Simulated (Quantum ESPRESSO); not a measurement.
# 1T-BiTeBr, 1 layer: a series in the field along the normal, part 2 of 4

Aim: how the results for 1T-BiTeBr, 1 layer change with the field along the normal.

Quantum ESPRESSO 7.5; plane-wave DFT, PBE, GBRV ultrasoft pseudopotentials.

So far. Step 2 (Variable-cell relaxation of the reference):  The last row is no step: it is a fresh SCF in the final cell with a new plane-wave basis, -0 meV from the row before.

## (3) Ground state, 0 V/Å

The self-consistent run of this member.

Level of this step: plane-wave DFT, PBE, GBRV ultrasoft pseudopotentials (Quantum ESPRESSO 7.5).

m0.scf.in

```
&control
  prefix = 'm0.scf'
  outdir = './out'
  pseudo_dir = './pseudo'
  calculation = 'scf'
  tprnfor = .true.
  tefield = .true.
  dipfield = .true.
/
&system
  ibrav = 0
  nat = 3
  ntyp = 3
  ecutwfc = 40
  ecutrho = 200
  occupations = 'smearing'
  smearing = 'fd'
  degauss = 0.002
  edir = 3
  emaxpos = 0.97
  eopreg = 0.04
  eamp = 0.0
  nbnd = 20
/
&electrons
  conv_thr = 1e-09
  mixing_beta = 0.4
  electron_maxstep = 120
  mixing_mode = 'plain'
/
ATOMIC_SPECIES
  Br  79.9040  br_pbe_v1.4.uspp.F.UPF
  Bi  208.9804  bi_pbe_v1.uspp.F.UPF
  Te  127.6000  te_pbe_v1.uspp.F.UPF
CELL_PARAMETERS angstrom
  4.27206169500000 0.00000000000000 0.00000000000000
  -2.13603084800000 3.69971395500000 0.00000000000000
  0.00000000000000 0.00000000000000 20.11082310000000
ATOMIC_POSITIONS crystal
  Br  0.666666666700 0.333333333300 0.408191970500
  Bi  0.000000000000 0.000000000000 0.499600689300
  Te  0.333333333300 0.666666666700 0.587668201900
K_POINTS automatic
  6 6 1 0 0 0
```

On the command line:

```
> OMP_NUM_THREADS=1 mpirun -n 4 pw.x -nk 2 -in m0.scf.in > m0.scf.out
```

Log:

```text
[banner, memory and clock lines left out]
Program PWSCF v.7.5 starts
[citation notice left out]

[...]
bravais-lattice index     =            0
     lattice parameter (alat)  =       8.0730  a.u.
     unit-cell volume          =    2145.0238 (a.u.)^3
     number of atoms/cell      =            3
     number of atomic types    =            3
     number of electrons       =        28.00
     number of Kohn-Sham states=           20
     kinetic-energy cutoff     =      40.0000  Ry
     charge density cutoff     =     200.0000  Ry
     scf convergence threshold =      1.0E-09
     mixing beta               =       0.4000
     number of iterations used =            8  plain     mixing
     Exchange-correlation= SLA  PW   PBE  PBE
                           (   1   4   3   4   0   0   0)

[...]
PseudoPot. # 1 for Br read from file:
     ./pseudo/br_pbe_v1.4.uspp.F.UPF
     Pseudo is Ultrasoft + core correction, Zval =  7.0
     Generated by new atomic code, or converted to UPF format
     Using radial grid of  879 points,  6 beta functions with:
                l(1) =   0
                l(2) =   0
                l(3) =   1
                l(4) =   1
                l(5) =   2
                l(6) =   2
     Q(r) pseudized with  8 coefficients,  rinner =    1.100   1.100   1.100
                                                       1.100   1.100

     PseudoPot. # 2 for Bi read from file:
     ./pseudo/bi_pbe_v1.uspp.F.UPF
     Pseudo is Ultrasoft + core correction, Zval = 15.0
     Generated by new atomic code, or converted to UPF format
     Using radial grid of  899 points,  6 beta functions with:
                l(1) =   0
                l(2) =   0
                l(3) =   1
                l(4) =   1
                l(5) =   2
                l(6) =   2
     Q(r) pseudized with  6 coefficients,  rinner =    1.000   1.000   1.000
                                                       1.000   1.000

     PseudoPot. # 3 for Te read from file:
     ./pseudo/te_pbe_v1.uspp.F.UPF
     Pseudo is Ultrasoft + core correction, Zval =  6.0
     Generated by new atomic code, or converted to UPF format
     Using radial grid of  891 points,  5 beta functions with:
                l(1) =   0
                l(2) =   0
                l(3) =   1
                l(4) =   1
                l(5) =   2
     Q(r) pseudized with  6 coefficients,  rinner =    1.800   1.800   1.800
                                                       1.800   1.800

     atomic species   valence    mass     pseudopotential
     Br                7.00    79.90400     Br( 1.00)
     Bi               15.00   208.98040     Bi( 1.00)
     Te                6.00   127.60000     Te( 1.00)

     No symmetry found

[...]
number of k points=    20  Fermi-Dirac smearing, width (Ry)=  0.0020
[...]
Dense  grid:   102639 G-vectors     FFT dimensions: (  40,  40, 180)

     Smooth grid:    73269 G-vectors     FFT dimensions: (  36,  36, 160)

     Check: negative core charge=   -0.000003

     Initial potential from superposition of free atoms

     starting charge      26.9997, renormalised to      28.0000

     negative rho (up, down):  4.773E-02 0.000E+00

     Adding external electric field

     Computed dipole along edir(3) :
        Dipole                0.1576 Ry au,          0.4006 Debye
        Dipole field          0.0009 Ry au,

        Potential amp.       -0.0674 Ry
        Total length         36.4838 bohr

     Starting wfcs are   17 randomized atomic wfcs +    3 random wfcs

     per-process dynamical memory:    53.2 Mb

     Self-consistent Calculation

     iteration #  1     ecut=    40.00 Ry     beta= 0.40
     Davidson diagonalization with overlap
     ethr =  1.00E-02,  avg # of iterations =  8.1

     negative rho (up, down):  4.551E-02 0.000E+00

     Adding external electric field

     Computed dipole along edir(3) :
        Dipole               -0.4703 Ry au,         -1.1954 Debye
        Dipole field         -0.0028 Ry au,

        Potential amp.        0.2010 Ry
        Total length         36.4838 bohr

     total energy              =    -258.64585011 Ry
     estimated scf accuracy    <       0.36405036 Ry

     iteration #  2     ecut=    40.00 Ry     beta= 0.40
[...]
negative rho (up, down):  4.581E-02 0.000E+00

[...]
Dipole                0.3445 Ry au,          0.8757 Debye
[...]
total energy              =    -258.57581370 Ry
     estimated scf accuracy    <       1.15102424 Ry

     iteration #  3     ecut=    40.00 Ry     beta= 0.40
[...]
negative rho (up, down):  4.580E-02 0.000E+00

[...]
Dipole                0.0847 Ry au,          0.2154 Debye
[...]
total energy              =    -258.70924445 Ry
     estimated scf accuracy    <       0.18499027 Ry

     iteration #  4     ecut=    40.00 Ry     beta= 0.40
[...]
negative rho (up, down):  4.579E-02 0.000E+00

[...]
Dipole                0.1233 Ry au,          0.3134 Debye
[...]
total energy              =    -258.72613864 Ry
     estimated scf accuracy    <       0.00855277 Ry

     iteration #  5     ecut=    40.00 Ry     beta= 0.40
[...]
negative rho (up, down):  4.603E-02 0.000E+00

[...]
Dipole                0.1411 Ry au,          0.3587 Debye
[...]
total energy              =    -258.72716638 Ry
     estimated scf accuracy    <       0.00083346 Ry

     iteration #  6     ecut=    40.00 Ry     beta= 0.40
[...]
negative rho (up, down):  4.606E-02 0.000E+00

[...]
Dipole                0.1291 Ry au,          0.3280 Debye
[...]
total energy              =    -258.72727141 Ry
     estimated scf accuracy    <       0.00034679 Ry

[...]
iteration #  9     ecut=    40.00 Ry     beta= 0.40
[...]
negative rho (up, down):  4.605E-02 0.000E+00

[...]
Dipole                0.1321 Ry au,          0.3359 Debye
[...]
total energy              =    -258.72734754 Ry
     estimated scf accuracy    <       0.00000019 Ry

     iteration # 10     ecut=    40.00 Ry     beta= 0.40
[...]
negative rho (up, down):  4.605E-02 0.000E+00

[...]
Dipole                0.1319 Ry au,          0.3353 Debye
[...]
total energy              =    -258.72734763 Ry
     estimated scf accuracy    <       0.00000020 Ry

     iteration # 11     ecut=    40.00 Ry     beta= 0.40
[...]
negative rho (up, down):  4.605E-02 0.000E+00

[...]
Dipole                0.1319 Ry au,          0.3352 Debye
[...]
total energy              =    -258.72734765 Ry
     estimated scf accuracy    <          2.5E-09 Ry

     iteration # 12     ecut=    40.00 Ry     beta= 0.40
[...]
negative rho (up, down):  4.604E-02 0.000E+00

[...]
Dipole                0.1319 Ry au,          0.3353 Debye
[...]
End of self-consistent calculation

          k = 0.0000 0.0000 0.0000 (  9131 PWs)   bands (ev):

   -24.8047 -24.8047 -24.7945 -24.7884 -24.7884 -16.5555 -14.0837 -10.4302
    -4.1860  -3.9431  -3.9431  -2.8518  -2.6059  -2.6059  -0.7185   0.2089
     0.2089   2.7167   3.4359   3.7232

          k = 0.0000 0.1925 0.0000 (  9124 PWs)   bands (ev):

   -24.8065 -24.8002 -24.7921 -24.7911 -24.7890 -16.4627 -13.8996 -10.5994
    -4.7972  -4.2949  -4.1896  -3.5296  -2.8087  -2.4830  -0.2248   0.5781
     0.6793   3.0269   3.6809   4.0517

[...]
the Fermi energy is    -1.6186 ev

!    total energy              =    -258.72734765 Ry
     estimated scf accuracy    <          1.3E-10 Ry
     smearing contrib. (-TS)   =      -0.00000000 Ry
     internal energy E=F+TS    =    -258.72734765 Ry

     The total energy is F=E-TS. E is the sum of the following terms:
     one-electron contribution =    -713.57969444 Ry
     hartree contribution      =     362.43316940 Ry
     xc contribution           =    -105.14639287 Ry
     ewald contribution        =     197.56546833 Ry
     electric field correction =       0.00010194 Ry

     convergence has been achieved in  12 iterations

     negative rho (up, down):  4.604E-02 0.000E+00

     Forces acting on atoms (cartesian axes, Ry/au):

     atom    1 type  1   force =    -0.00000011   -0.00000006   -0.00283716
     atom    2 type  2   force =     0.00000017    0.00000024   -0.00050804
     atom    3 type  3   force =    -0.00000006   -0.00000018    0.00334520

     Total force =     0.004416     Total SCF correction =     0.000018

[...]
```

Run time: 33 s. Hardware: 4 MPI ranks of Arm Neoverse V1, shared host; peak memory 0.62 GiB; 2.2 min of CPU time.

This step gave:

```
free energy                          : -3520.1649 eV
Fermi energy                         : -1.619 eV
dipole along the normal              : 0.06981 e·Å
valence top, on the run's zero       : -2.483 eV
conduction bottom, on the run's zero : -0.7185 eV
gap by band count                    : 1.765 eV
```

## (4) Potential by pp.x, 0 V/Å

plot_num = 11 writes the bare and Hartree potential, from which vacuum levels or, in a crystal, the mean potential are read.

m0.pot.in

```
&inputpp
  prefix = 'm0.scf'
  outdir = './out'
  filplot = 'm0.pot.dat'
  plot_num = 11
/
```

On the command line:

```
> OMP_NUM_THREADS=1 mpirun -n 4 pp.x -in m0.pot.in > m0.pot.out
```

Log:

```text
[banner, memory and clock lines left out]
Program POST-PROC v.7.5 starts

          URL

     ./out/m0.scf.save/

     IMPORTANT: XC functional enforced from input :
     Exchange-correlation= PBE
                           (   1   4   3   4   0   0   0)
     Any further DFT definition will be discarded
     Please, verify this is what you really want

     Check: negative core charge=   -0.000003

     negative rho (up, down):  4.604E-02 0.000E+00

     Adding external electric field

     Computed dipole along edir(3) :
        Dipole                0.1319 Ry au,          0.3353 Debye
        Dipole field          0.0008 Ry au,

        Potential amp.       -0.0564 Ry
        Total length         36.4838 bohr

     Calling punch_plot, plot_num =  11

     Adding external electric field

     Computed dipole along edir(3) :
        Dipole                0.1319 Ry au,          0.3353 Debye
        Dipole field          0.0008 Ry au,

        Potential amp.       -0.0564 Ry
        Total length         36.4838 bohr

     Writing data to file  m0.pot.dat
     Message from routine chdens:
     namelist plot not found or invalid, exiting
```

It took 1.3 s on 4 MPI ranks; peak memory 0.12 GiB; 4.8 s of CPU time.

Numbers from this step:

* slope of the potential above: 6.37e-5 eV/Å
* upper vacuum line continued to the top atoms, over the valence top: 5.746 eV
* slope of the potential below: 6.17e-6 eV/Å
* lower vacuum line continued to the bottom atoms, over the valence top: 6.545 eV
* vacuum level at the upper face over the valence top of the mesh: 5.746 eV
* vacuum level at the lower face over the valence top of the mesh: 6.545 eV

Electrostatic potential energy of an electron, with the sawtooth; zero at the highest filled level of the SCF mesh. Potential energy, planar mean against z:

```
z (Å)  potential energy, planar mean (eV)
    0                                6.35
    2                                6.55
    4                                6.55
    6                                6.51
    8                                6.36
   10                               -11.5
   12                                15.9
   14                                5.64
   16                                5.75
   18                                5.75
```

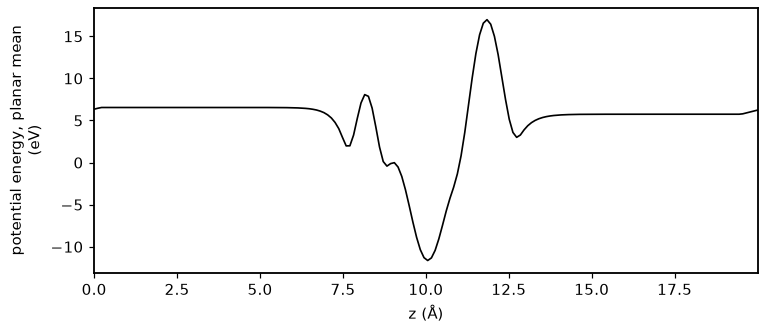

Potential energy, planar mean, plotted against z.

[end of part 2 of 4]

[Logs are printed without paths, hosts, clocks, repeated set-up lines and the standing remarks that a program may print on its own settings, such as how far it seeks lower states.]

[Hosts, paths, dates, database ids (printed as entryN), source tags and the programs' standing remarks are cut or masked in the printed files.]

[Maps of the electrostatic potential energy from the unnamed code leave out the sawtooth potential of an applied field or a dipole correction, so their vacuum need not be flat; planar profiles and work functions include it.]
